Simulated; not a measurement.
# Electron bands of BAs

A single layer of BAs with a hexagonal cell, flat, a = 3.355 Å in the plane. These bands were computed with PBEsol (a plane-wave cutoff of 420 eV and 6 × 6 × 1 k-points). Dots are the computed points. Zero is the top of the valence band.

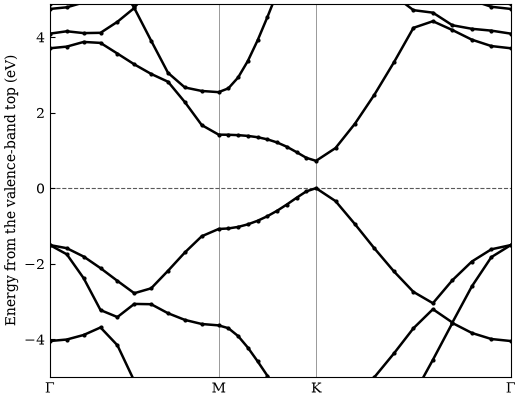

## Exercises

1. Where on the path does the valence band peak?
2. Where is the bottom of the conduction band?
3. Is the gap on this path direct, and how large is it?

## Answers

1. At K.
2. At K.
3. Direct, 0.72 eV.

Gaps from PBEsol tend to fall short of measured ones, often by a third or more. The run leaves out spin–orbit coupling, which splits some of these bands by up to a few tenths of an eV.

Run time: 2.4 s on 4 threads of Arm Neoverse V1, shared host (SCF and bands, PBEsol, BAs, 2 atoms, k-mesh 6×6×1, cutoff 420 eV).
